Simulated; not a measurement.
# How the conductance of Os/LiF/Pt changes with thickness, part 5 of 7

Wanted: T(E), the conductance and its decay constant for Os/LiF/Pt. The lower electrode is Os hcp(0001), the upper one Pt fcc(111); the barrier is LiF rock salt(111) (F and F faces). In the first transport cell, after relaxation, the nearest pair of electrode and barrier is Os–F at 2.07 Å, along the normal, at the lower face and Pt–F at 2.15 Å, along the normal, at the upper one. All share a net of side 2.75 Å, which strains the lower electrode by +0.0 %, the upper one by -2.0 % and the barrier by -4.5 %, against typed lattice constants near PBE's. The first steps treat the bulk electrodes alone.

PBE DFT, plane waves, PAW files (the session's first sound run).

So far, transmission at the Fermi level (a spin, zone mean): step 5 (the open system: T(E)) 7.7e-8. Also channels of the lower lead: step 5 1.23.

## 6. Conductance, atomic planes in the barrier 5, gap between the electrodes 8.86 Å

Level of this step: PBE DFT, plane waves, PAW files; ballistic transmission by layer matching between semi-infinite leads.

System of this step: Os/LiF/Pt. The cell holds 24 atoms: 11 Os, 3 F, 2 Li and 8 Pt. Its edges and angles: a = 2.750 Å, b = 2.750 Å, c = 60.970 Å, α = 90.0°, β = 90.0°, γ = 120.0°. Regions: left electrode, 11 atoms (11 Os); barrier, 5 atoms (3 F and 2 Li); right electrode, 8 atoms (8 Pt). Vacuum lies along c.

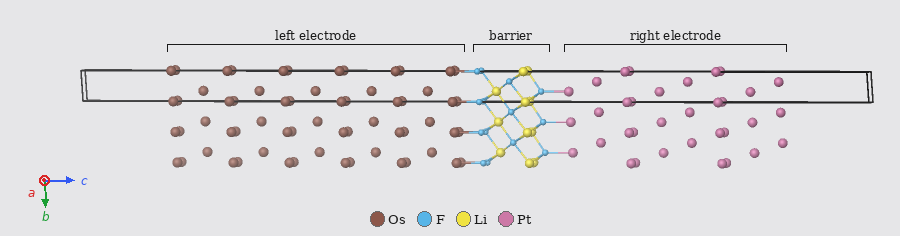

The cell of this step (osmium brown, fluorine blue, lithium yellow, platinum pink). 1×3×1 cells are drawn. Some periodic images of atoms are drawn too.

The conductance needs T(E) within ten thermal energies of the Fermi level, on steps under 1.5 kT, and a finer mesh (36×36), since the current can rest on few wavevectors.

input.yaml reads:

```yaml
crystal:
  lattice:
    - [2.75, 0.0, 0.0]
    - [-1.375, 2.3815698604, 0.0]
    - [0.0, 0.0, 60.9697106983]
  atoms:
    - { symbol: Os, position: [0.0, 0.0, 0.1148111073] }
    - { symbol: Os, position: [0.33333333, 0.66666667, 0.150504035] }
    - { symbol: Os, position: [0.0, 0.0, 0.1861969627] }
    - { symbol: Os, position: [0.33333333, 0.66666667, 0.2218898903] }
    - { symbol: Os, position: [0.0, 0.0, 0.257582818] }
    - { symbol: Os, position: [0.33333333, 0.66666667, 0.2932757457] }
    - { symbol: Os, position: [0.0, 0.0, 0.3289686733] }
    - { symbol: Os, position: [0.33333333, 0.66666667, 0.364661601] }
    - { symbol: Os, position: [0.0, 0.0, 0.4003545287] }
    - { symbol: Os, position: [0.33333333, 0.66666667, 0.4360474563] }
    - { symbol: Os, position: [0.0, 0.0, 0.4701862807] }
    - { symbol: F, position: [0.0, 0.0, 0.5041470722] }
    - { symbol: Li, position: [0.33333333, 0.66666667, 0.5234669022] }
    - { symbol: F, position: [0.66666667, 0.33333333, 0.5422126139] }
    - { symbol: Li, position: [0.0, 0.0, 0.5629118807] }
    - { symbol: F, position: [0.33333333, 0.66666667, 0.5802838554] }
    - { symbol: Pt, position: [0.33333333, 0.66666667, 0.6155488087] }
    - { symbol: Pt, position: [0.66666667, 0.33333333, 0.6537947383] }
    - { symbol: Pt, position: [0.0, 0.0, 0.6923604307] }
    - { symbol: Pt, position: [0.33333333, 0.66666667, 0.7309261231] }
    - { symbol: Pt, position: [0.66666667, 0.33333333, 0.7694918155] }
    - { symbol: Pt, position: [0.0, 0.0, 0.8080575079] }
    - { symbol: Pt, position: [0.33333333, 0.66666667, 0.8466232003] }
    - { symbol: Pt, position: [0.66666667, 0.33333333, 0.8851888927] }
kpoints:
  mp_grid: { grid: [12, 12, 1] }
scf:
  occupations: { method: fermi_dirac, width: 0.1 }
  max_iter: 150
hamiltonian:
  xc: pbe
output:
  transmission:
    kmesh: [36, 36]
    e_range: [-0.26, 0.27]
    de: 0.0375
    leads: [[4, 6], [20, 21]]
```

The run is started by

```
> dft run input.yaml --threads 4 --pin off --max-ram 10240MiB --backend cpu --events-out ev --progress --plain --runs-dir out
```

Numbers of over 12 decimals in the logs are rounded to 6 here.

The program printed:

```text
[...]
Crystal: 24 atoms, lattice volume = 399.310 Å³
Basis set: ecut = 420 eV, 7829 PW (Γ)
Bands: 209, of which v1, the nominal top of the filled ones, is band 174 counted from 1 (173 counted from 0)
Symmetry: 6 space group operations
[...]
k-points: 19 of 144 (time reversal used)
[...]
SCF iter   1: F=—  HF=-228251.804313 eV  |F-HF|=—  |Δ(HF+E_count)|=         —  Δρ=1.32e-2  dr2=5.25e1  ethr=1.77e-3  ⟨swp⟩=6.9  Hψ=15065  notcnv=0  defer=83
[...]
SCF iter  11: F=-228251.697762 eV  HF=-228251.697762 eV  |F-HF|=8.03e-8  |Δ(HF+E_count)|=  1.75e-10  Δρ=1.81e-6  dr2=8.44e-8  ethr=2.88e-11  ⟨swp⟩=11.7  Hψ=13275  notcnv=0
SCF 1 converged in 11 iterations: F = -228251.697762 eV  dr2 = 8.44e-8
[...]
transmission: 686 of 6858 steps passed
transmission: 1372 of 6858 steps passed
[...]
transmission: 6858 of 6858 steps passed
SCF converged after 11 iterations
Free energy (F): -228251.697762 eV
[...]
Internal energy: -228251.025006 eV  (E = F + TS)
E sigma→0 (E₀):  -228251.361384 eV
Entropy (-TS):   -0.672757 eV (-28.032 meV/atom)
Fermi energy:    16.379927 eV
[...]
--- Band table (eV; the first three rows and the last of 19) ---
  k-point 0: bands = [... 170 lower, 15.0781, 15.2030, 15.2030, 15.3109, 15.3109, 15.5291, 15.5291, 15.7587, ... 31 higher]
  k-point 1: bands = [... 170 lower, 14.9743, 15.1974, 15.2095, 15.2114, 15.2131, 15.2907, 15.3987, 15.5318, ... 31 higher]
  k-point 2: bands = [... 170 lower, 14.9597, 14.9697, 15.0458, 15.0589, 15.1956, 15.2927, 15.4164, 15.4998, ... 31 higher]
  k-point 18: bands = [... 170 lower, 16.3888, 16.8694, 17.2632, 17.5905, 17.8165, 17.8392, 17.8770, 17.9095, ... 31 higher]
--- Transmission ---
  basis      : 55 plane waves across, 54 finite elements along
  points     : 127, standing for a mesh of 36 x 36
  filling    : by the input's occupations and mesh, since the crystals that have channels conduct as metals do. If one of these is a semiconductor, that mesh has misplaced its level
[...]
filled         : 0.2 meV under the level at which it is neutral
    channels       : 1.195216e0 a spin
    conductance    : 1.4185e15 S/m² at 300 K; may be off by some 0.0 % by where its bands' edges are placed, 3.1 % from the k-mesh, 0.0 % from the distance to neutral
    slowest decay  : 0.0398 /Å at (0.3056, 0.0000)
[...]
filled         : 26.1 meV over the level at which it is neutral
    channels       : 1.384259e0 a spin
[...]
slowest decay  : 0.1171 /Å at (0.3611, 0.2778)
  junction   : crystal 0 to crystal 1, 17.49 to 45.04 Å
    transmission   : 8.986409e-5 a spin
    conductance    : 1.1558e11 S/m² at 300 K (8.7449e10 on every other point, 1.1606e11 on every other energy)
    error estimate : 0.4 % from the energy spacing and 67.8 % from band edges of the leads and from resonances (wavevectors taken as independent; lower de), 27.4 % from the k-mesh, 60.3 % from the steps of its leads' Hamiltonians or their offsets (lay more layers), 5.6 % from the distance to neutral
    resistance     : 8.6511e0 Ω µm² beyond half of each lead's own
```

Run time: 3.4 min. Hardware: 4 threads of Arm Neoverse V1, shared host; peak memory 2.5 GiB; 12 min of CPU time.

This step gave:

```
free energy                                         : -228251.6978 eV
Fermi energy                                        : 16.38 eV
transmission at the Fermi level (a spin, zone mean) : 8.99e-5
channels of the lower lead                          : 1.195
channels of the upper lead                          : 1.384
ballistic conductance of the lower lead             : 1.42e15 S/m²
potential step in the upper lead                    : 7.1 meV
ballistic conductance of the upper lead             : 1.65e15 S/m²
junction conductance                                : 1.16e11 S/m²
error estimates by source, in the log's order       : 0.4, 67.8, 27.4, 60.3, 5.6 %
resistance-area product beyond the leads            : 8.651 Ω um²
```

One spin. Transmission, zone mean against energy, zero at the Fermi level:

```csv
energy (eV),"transmission, zone mean"
-0.260,9.8e-5
-0.223,1.4e-4
-0.185,3.4e-4
-0.147,1.0e-4
-0.110,9.4e-5
-0.072,9.1e-5
-0.035,8.2e-5
0.003,9.0e-5
0.040,1.1e-4
0.077,1.4e-4
0.115,1.5e-4
0.152,1.7e-4
0.190,1.8e-4
0.228,2.0e-4
0.265,2.5e-4
```

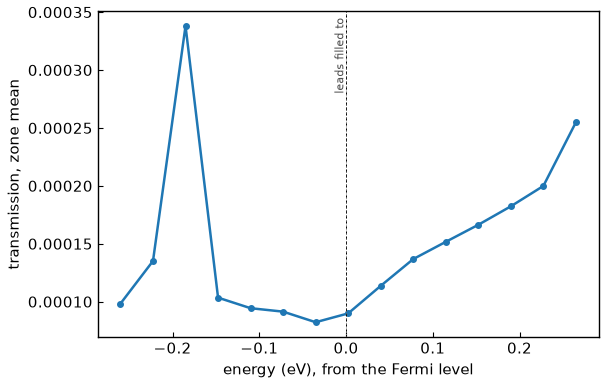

Transmission, zone mean against energy.

One spin. Open channels, zone mean against energy, zero at the Fermi level:

```csv
energy (eV),lower lead,upper lead
-0.260,1.23,1.85
-0.223,1.21,1.81
-0.185,1.21,1.82
-0.147,1.21,1.76
-0.110,1.26,1.69
-0.072,1.21,1.59
-0.035,1.21,1.49
0.003,1.20,1.38
0.040,1.20,1.28
0.077,1.19,1.18
0.115,1.19,1.11
0.152,1.17,1.07
0.190,1.15,1.06
0.228,1.21,0.963
0.265,1.26,0.947
```

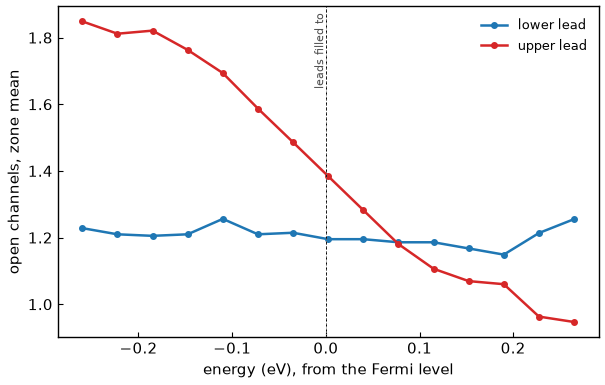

Open channels, zone mean, plotted against energy.

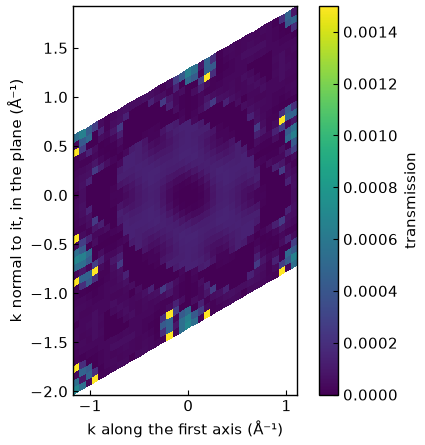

Transmission over k1 and k2. At 0.0025 eV from the Fermi level.

G = 1.2e11 S/m² (1/G = 8.65 Ω µm²). Apart from band edges and resonances, the largest error estimate is 60 %, from the leads' potential steps. For edges and narrow resonances that could lie between the energies solved the program puts 68 %, while dropping every other energy moves G by 0.4 %. In the worse lead the potential repeats within 51 meV, which the program flags as too much for a lead, so G carries that doubt. By hand, Landauer's formula with T at one energy: G = (e²/h) ΣT / A = 3.874e-5 S × 1.8e-4 / 6.549 Å² = 1.1e11 S/m², with T summed over both spins. The printed value averages T over the Fermi window and is 1.1 times this.

## 7. Conductance on a fine mesh, atomic planes in the barrier 7, gap between the electrodes 11.25 Å

System of this step: Os/LiF/Pt. The cell holds 26 atoms: 11 Os, 4 F, 3 Li and 8 Pt. Cell: a = 2.750 Å, b = 2.750 Å, c = 63.356 Å, α = 90.0°, β = 90.0°, γ = 120.0°. Regions: left electrode, 11 atoms (11 Os); barrier, 7 atoms (4 F and 3 Li); right electrode, 8 atoms (8 Pt). Vacuum lies along c.

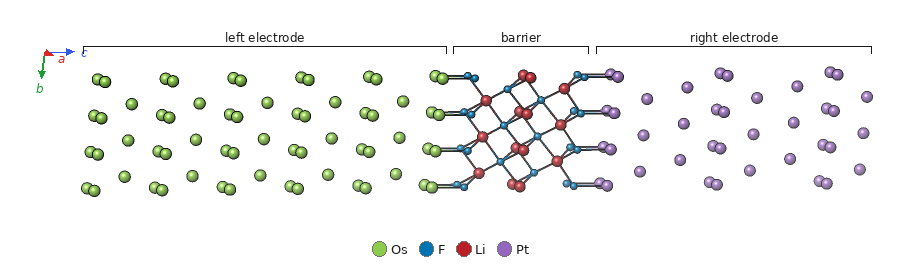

The cell of this step (osmium green, fluorine blue, lithium red, platinum purple). 1×3×1 cells are drawn. Some periodic images of atoms are drawn too.

Barrier layers are added or taken out in the middle, and the relaxed faces stay.

input.yaml reads:

```yaml
crystal:
  lattice:
    - [2.75, 0.0, 0.0]
    - [-1.375, 2.3815698604, 0.0]
    - [0.0, 0.0, 63.3560458831]
  atoms:
    - { symbol: Os, position: [0.0, 0.0, 0.1104866931] }
    - { symbol: Os, position: [0.33333333, 0.66666667, 0.1448352299] }
    - { symbol: Os, position: [0.0, 0.0, 0.1791837667] }
    - { symbol: Os, position: [0.33333333, 0.66666667, 0.2135323035] }
    - { symbol: Os, position: [0.0, 0.0, 0.2478808403] }
    - { symbol: Os, position: [0.33333333, 0.66666667, 0.2822293771] }
    - { symbol: Os, position: [0.0, 0.0, 0.3165779139] }
    - { symbol: Os, position: [0.33333333, 0.66666667, 0.3509264508] }
    - { symbol: Os, position: [0.0, 0.0, 0.3852749876] }
    - { symbol: Os, position: [0.33333333, 0.66666667, 0.4196235244] }
    - { symbol: Os, position: [0.0, 0.0, 0.4524764939] }
    - { symbol: F, position: [0.0, 0.0, 0.4851581363] }
    - { symbol: Li, position: [0.33333333, 0.66666667, 0.5037502758] }
    - { symbol: F, position: [0.66666667, 0.33333333, 0.5217899215] }
    - { symbol: Li, position: [0.0, 0.0, 0.5415658492] }
    - { symbol: F, position: [0.33333333, 0.66666667, 0.5594269014] }
    - { symbol: Li, position: [0.66666667, 0.33333333, 0.5793750097] }
    - { symbol: F, position: [0.0, 0.0, 0.5960926609] }
    - { symbol: Pt, position: [0.0, 0.0, 0.6300293431] }
    - { symbol: Pt, position: [0.33333333, 0.66666667, 0.6668347218] }
    - { symbol: Pt, position: [0.66666667, 0.33333333, 0.7039478193] }
    - { symbol: Pt, position: [0.0, 0.0, 0.7410609168] }
    - { symbol: Pt, position: [0.33333333, 0.66666667, 0.7781740143] }
    - { symbol: Pt, position: [0.66666667, 0.33333333, 0.8152871119] }
    - { symbol: Pt, position: [0.0, 0.0, 0.8524002094] }
    - { symbol: Pt, position: [0.33333333, 0.66666667, 0.8895133069] }
kpoints:
  mp_grid: { grid: [12, 12, 1] }
scf:
  occupations: { method: fermi_dirac, width: 0.1 }
  max_iter: 150
hamiltonian:
  xc: pbe
output:
  transmission:
    kmesh: [36, 36]
    e_range: [-0.26, 0.27]
    de: 0.0375
    leads: [[4, 6], [22, 23]]
```

The program printed:

```text
[...]
Crystal: 26 atoms, lattice volume = 414.939 Å³
Basis set: ecut = 420 eV, 8125 PW (Γ)
Bands: 215, of which v1, the nominal top of the filled ones, is band 179 counted from 1 (178 counted from 0)
Symmetry: 6 space group operations
[...]
k-points: 19 of 144 (time reversal used)
[...]
SCF iter   1: F=—  HF=-229267.929962 eV  |F-HF|=—  |Δ(HF+E_count)|=         —  Δρ=1.29e-2  dr2=6.05e1  ethr=1.77e-3  ⟨swp⟩=6.8  Hψ=15160  notcnv=0  defer=99
[...]
SCF iter  11: F=-229267.825171 eV  HF=-229267.825171 eV  |F-HF|=7.56e-8  |Δ(HF+E_count)|=   1.29e-8  Δρ=2.12e-6  dr2=8.16e-8  ethr=2.80e-11  ⟨swp⟩=11.5  Hψ=13819  notcnv=0
SCF 1 converged in 11 iterations: F = -229267.825171 eV  dr2 = 8.16e-8
[...]
transmission: 726 of 7239 steps passed
transmission: 1451 of 7239 steps passed
[...]
transmission: 7239 of 7239 steps passed
SCF converged after 11 iterations
Free energy (F): -229267.825171 eV
[...]
Internal energy: -229267.152432 eV  (E = F + TS)
E sigma→0 (E₀):  -229267.488801 eV
Entropy (-TS):   -0.672738 eV (-25.875 meV/atom)
Fermi energy:    15.934363 eV
[...]
--- Band table (eV; the first three rows and the last of 19) ---
  k-point 0: bands = [... 175 lower, 14.6308, 14.7579, 14.7579, 14.8650, 14.8650, 15.0840, 15.0840, 15.3127, ... 32 higher]
  k-point 1: bands = [... 175 lower, 14.5290, 14.7517, 14.7644, 14.7656, 14.7681, 14.8443, 14.9537, 15.0867, ... 32 higher]
  k-point 2: bands = [... 175 lower, 14.5139, 14.5253, 14.5994, 14.6133, 14.7504, 14.8470, 14.9702, 15.0555, ... 32 higher]
  k-point 18: bands = [... 175 lower, 15.9464, 16.4232, 16.8177, 17.1443, 17.3708, 17.3936, 17.4314, 17.4637, ... 32 higher]
--- Transmission ---
  basis      : 55 plane waves across, 57 finite elements along
  points     : 127, standing for a mesh of 36 x 36
[...]
filled         : 0.2 meV under the level at which it is neutral
    channels       : 1.195216e0 a spin
[...]
slowest decay  : 0.0398 /Å at (0.3056, 0.0000)
[...]
filled         : 26.0 meV over the level at which it is neutral
    channels       : 1.388889e0 a spin
[...]
slowest decay  : 0.1170 /Å at (0.3611, 0.2778)
  junction   : crystal 0 to crystal 1, 17.49 to 47.43 Å
    transmission   : 3.626096e-6 a spin
[...]
resistance     : 2.1985e2 Ω µm² beyond half of each lead's own
```

It took 3.6 min on 4 threads; peak memory 2.6 GiB; 13 min of CPU time.

Numbers from this step:

```
free energy                                         : -229267.8252 eV
Fermi energy                                        : 15.93 eV
transmission at the Fermi level (a spin, zone mean) : 3.63e-6
channels of the upper lead                          : 1.389
potential step in the upper lead                    : 7.2 meV
junction conductance                                : 4.55e9 S/m²
error estimates by source, in the log's order       : 2.9, 2.4, 36.7, 48.9, 6.2 %
resistance-area product beyond the leads            : 219.8 Ω um²
```

One spin. The transmission, zone mean by energy, zero at the Fermi level:

| energy (eV) | transmission, zone mean |
| --- | --- |
| -0.260 | 3.7e-6 |
| -0.223 | 5.9e-6 |
| -0.185 | 1.0e-5 |
| -0.147 | 3.9e-6 |
| -0.110 | 3.9e-6 |
| -0.072 | 3.6e-6 |
| -0.035 | 3.1e-6 |
| 0.003 | 3.6e-6 |
| 0.040 | 4.6e-6 |
| 0.077 | 5.5e-6 |
| 0.115 | 5.9e-6 |
| 0.152 | 6.2e-6 |
| 0.190 | 6.7e-6 |
| 0.228 | 7.3e-6 |
| 0.265 | 1.0e-5 |

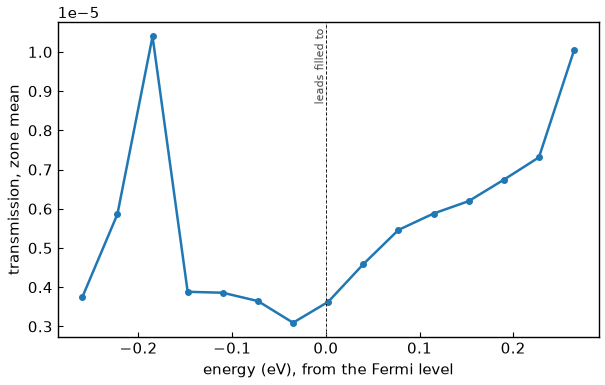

Transmission, zone mean against energy.

One spin. Table of open channels, zone mean by energy, zero at the Fermi level:

```csv
energy (eV),lower lead,upper lead
-0.260,1.23,1.85
-0.223,1.21,1.82
-0.185,1.21,1.82
-0.147,1.21,1.76
-0.110,1.26,1.69
-0.072,1.21,1.59
-0.035,1.21,1.49
0.003,1.20,1.39
0.040,1.20,1.28
0.077,1.19,1.18
0.115,1.19,1.11
0.152,1.17,1.07
0.190,1.15,1.06
0.228,1.21,0.963
0.265,1.26,0.947
```

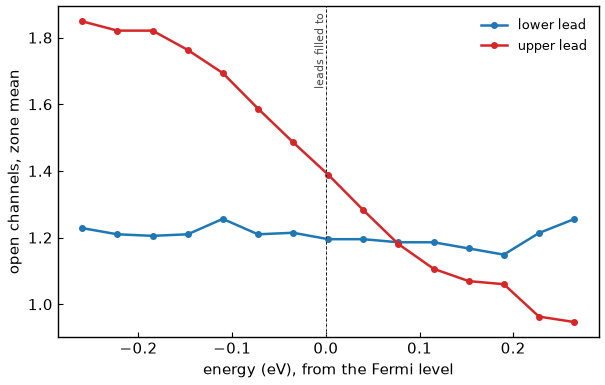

Open channels, zone mean, plotted against energy.

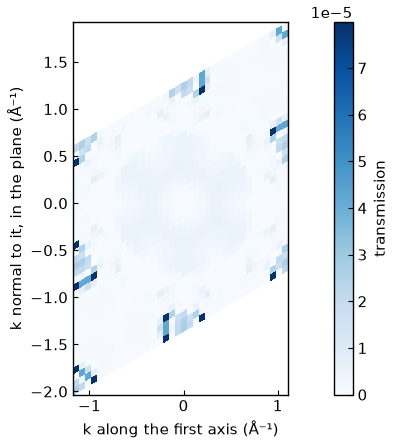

Transmission over k1 and k2. At 0.0025 eV from the Fermi level.

G = 4.5e9 S/m² (1/G = 220 Ω µm²), 0.039 times the step before of this kind. The largest error estimate is 49 %, from the leads' potential steps. In the worse lead the potential repeats within 51 meV, which the program flags as too much for a lead, so G carries that doubt.

(Part 5 of 7 ends here.)

[Logs are printed without paths, hosts, clocks, repeated set-up lines and the standing remarks that a program may print on its own settings, such as how far it seeks lower states.]

[Hosts, paths, dates, database ids (printed as entryN), source tags and the programs' standing remarks are cut or masked in the printed files.]
